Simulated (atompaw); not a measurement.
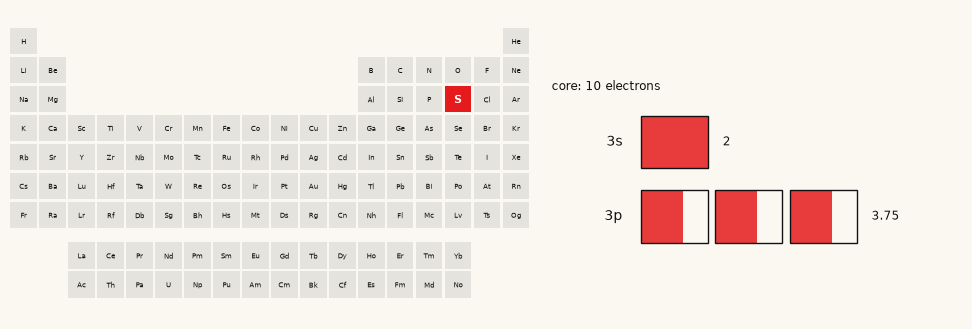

Figure 1. Left, the place of sulfur in the periodic table; right, the valence shells of the reference configuration: a box for each of the 2l + 1 orbitals, shaded by the share of the shell that is filled, with the electron count at the right.

## Run report: S, pseudopotential generation

Sulfur (S, Z = 16), core [Ne], reference valence 3s2 3p3.75 (an ion of charge +0.25), valence charge 6. Computed at this level: PAW (atompaw) potential, PBEsol, non-relativistic, made with atompaw 4.2.0.5.

### The input
```
S 16
GGA-PBESOL loggrid 1500 logderivrange -3 5 201
3 3 0 0 0 0
3 1 3.75
0 0 0
c
c
v
c
v
2
1.80 1.70 1.75 1.36
y
0.05
n
y
0.4
n
y
-0.2
n
custom polynom vanderbiltortho sinc
3 0 troulliermartins
1.55
1.55
1.80
1.80
1.80
```

The lines that ask for output files, and the closing END, are left off the end of the input.

Hardware: 1 CPU thread, shared host.

Launched with:
```bash
atompaw < S.input > S.log
```

### Log
```
 Completed calculations for S (AE)

 Exchange-correlation type: GGA, Perdew-Burke-Ernzerhof modified (PBEsol)

 Radial integration grid is logarithmic
 r0 =   4.9965115E-04 h =   7.9944185E-03   n =      1500 rmax =   8.0000000E+01

 Non-relativistic calculation

 AEatom converged in  23 iterations
   nz     =  16.00
   delta  =       7.197250343983E-17

 All Electron Orbital energies:
  n  l      occupancy      energy
  1  0      2.0000000E+00 -1.7611301E+02
  2  0      2.0000000E+00 -1.5630403E+01
  3  0      2.0000000E+00 -1.4343038E+00
  2  1      6.0000000E+00 -1.1686608E+01
  3  1      3.7500000E+00 -6.8221388E-01

 Total energy
   Total                    :     -794.40868878989670

 ---
 Completed calculations for S (SC)

 Exchange-correlation type: GGA, Perdew-Burke-Ernzerhof modified (PBEsol)

 Radial integration grid is logarithmic
 r0 =   4.9965115E-04 h =   7.9944185E-03   n =      1500 rmax =   8.0000000E+01

 Non-relativistic calculation

 SCatom converged in   1 iterations
   nz     =  16.00
   delta  =       8.421180976866E-17

 Valence Electron Orbital energies:
  n  l      occupancy      energy
   3  0      2.0000000E+00 -1.4343038E+00
   3  1      3.7500000E+00 -6.8221388E-01

 Total energy
   Total                    :     -794.40868879081904
   Valence                  :      -64.33775830588684

 PAW parameters:
       lmax =            2
         rc =    1.8083272766850391
        irc =         1026
   rc_shape =    1.7098838238495475
    rc_vloc =    1.7514002470424785
    rc_core =    1.3668494227722721
   Vloc: Norm-conserving Troullier-Martins with l= 3;e=   0.0000E+00
   Projector type: polynomial pseudization + Vanderbilt ortho.
   Sinc^2 compensation charge shape zeroed at   1.7099E+00

 Number of basis functions     5
 No.   n  nodes  l      Energy         Cp coeff         Occ
  1    3    2    0   -0.1434304E+01  0.2842369E+03  0.2000000E+01
  2  999    3    0    0.5000000E-01  0.2020495E+02  0.0000000E+00
  3    3    1    1   -0.6822139E+00  0.5367795E+03  0.3750000E+01
  4  999    2    1    0.4000000E+00  0.9482526E+02  0.0000000E+00
  5  999    0    2   -0.2000000E+00 -0.1119957E+02  0.0000000E+00

 Eigenvalues of overlap operator (in the basis of projectors):
    1        7.11202118E-02
    2        6.09683818E-01
    3        2.47179929E+01
    4        4.27208523E+02
    5        1.23371916E+03

 Orbital leakage outside PAW augmentation regions
   orb  is_core?  %out_of_sphere
   1 0    T           0.00
   2 0    T           0.01
   3 0    F          37.23
   2 1    T           0.01
   3 1    F          53.71

 Summary of PAW energies
   Total valence energy     :    -64.33775841138856
   Smooth energy            :     13.30774480493239
   One center               :    -77.64550321632095
   Smooth kinetic           :      7.22076347520885
   Vloc energy              :     -1.18367000137921
   Smooth exch-corr         :     -4.55242897636436
   One-center xc            :    -44.74919254398394
```

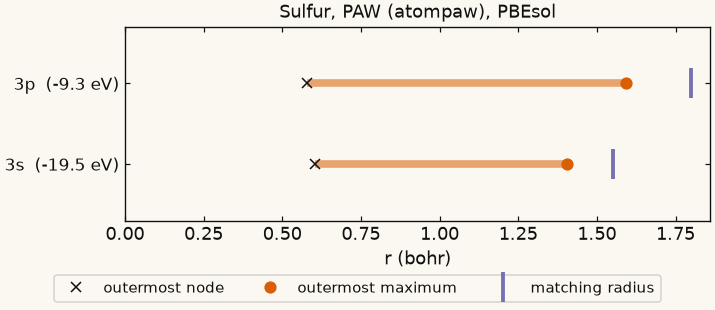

Figure 2. Outer shells of the all-electron reference atom: each bar runs from the outermost node (or the nucleus) to the outermost maximum of u(r); the tick is the radius chosen for the pseudo-wave. Shells without a tick have no pseudo-wave of their own. Levels, nodes and maxima are from ld1.x, non-relativistic.

- Radii against the shells: 3s: 1.55 bohr, outside the maximum; 3p: 1.80 bohr, outside the maximum.

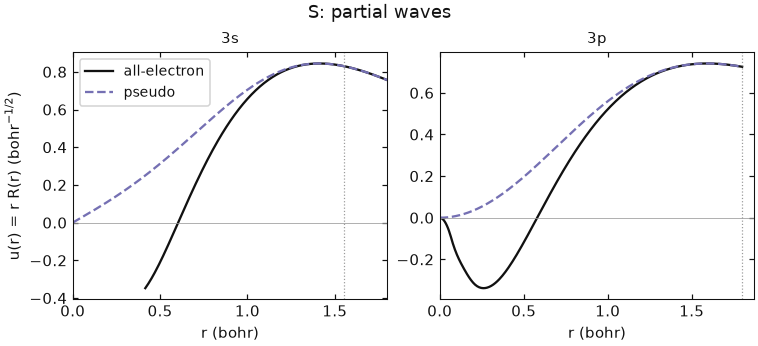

Figure 3. All-electron valence functions (solid) with their pseudo partners (dashed). Dotted lines mark the matching radii. The innermost oscillations of some all-electron curves aren't drawn. Pseudo-waves: 3s has no node; 3p has no node.

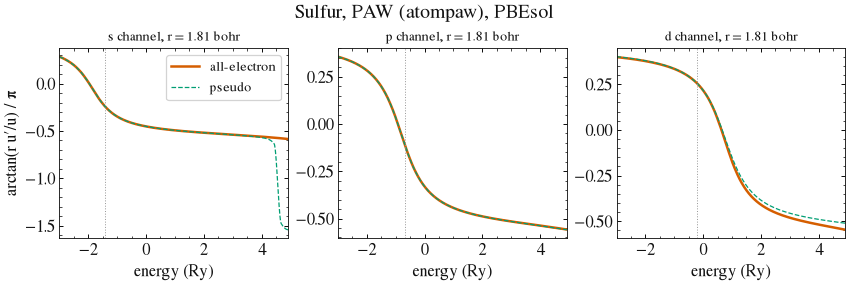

Figure 4. Unwrapped phase arctan(r u′/u) in units of π against energy, all-electron (solid) and pseudo (dashed); the pseudo phase is matched to the all-electron one at the reference energy. Here u = r R(r). A near-vertical step is a level narrower than the spacing of the points behind the curves. The dotted line marks the reference energy of the channel.

- Range over which the phases agree within 0.05 rad: s: up to about 4.1 Ry; p: over the whole range drawn; d: up to about 0.8 Ry.
- Ghost states: Going away from the reference energies, the phases part by more than π/2 in: s at about 4.6 Ry (above its reference energy, pseudo phase lower). Such a step is either a state that only one of the two atoms has or an ordinary level shifted in energy. The separate test gives: no ghost state below the valence levels in the s, p, d, f channels.
- First channel to depart above its reference energy: the d channel: its phase error passes 0.05 rad 1.0 Ry above its reference energy, against 5.6 Ry for s.

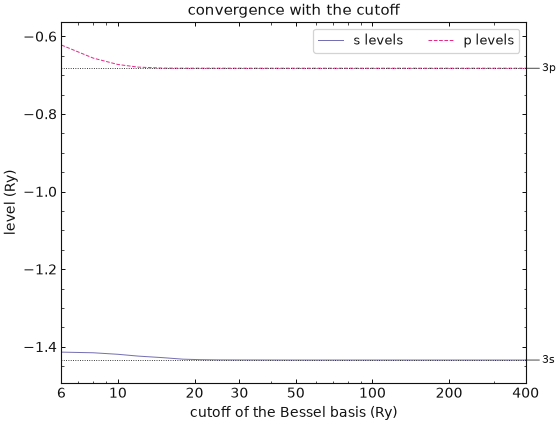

Figure 5. The pseudo-atom Hamiltonian at the reference potential is diagonalised in spherical Bessel functions (20 bohr box) up to the cutoff. Curves: the lowest levels of each channel that holds a bound state. Dotted lines: the all-electron valence levels.

- Ghost states: no ghost state below the valence levels in the s, p, d, f channels. The curves of the valence states settle on the dotted lines.
- All-electron valence levels: 3s: -1.43 Ry; 3p: -0.68 Ry.

### Key numbers

- outcome: generated
- cutoffs needed: 18 Ry and 25 Ry (the cutoffs, on a coarse ladder, from which the occupation-weighted sum of valence levels, in a spherical-Bessel basis at the reference potential, stays within 10 and 1 mRy of its value at 400 Ry); ghost states and empty shells don't enter this sum
- ghost test: no ghost state below the valence levels in the s, p, d, f channels (spherical-Bessel basis up to 400 Ry, 20 bohr box)
- lowest eigenvalue of the overlap operator S in a Bessel basis (separate test): 0.13 (s channel)
- overlap eigenvalues printed by atompaw (projector basis): 0.0711, 0.61, 24.7, 427, 1.23e+03
- share of each valence orbital outside the PAW sphere: 3s 37 %, 3p 54 %
- range over which the phases arctan(r u′/u) at the test radius agree within 0.05 rad (a looser test near the poles than one of phase shifts): s: up to about 4.1 Ry; p: over the whole range computed; d: up to about 0.8 Ry
- valence energy, all-electron and PAW: −64.3378 and −64.3378 Ry

Cost: the atompaw run behind this took 0.26 s on one thread (processor not recorded).
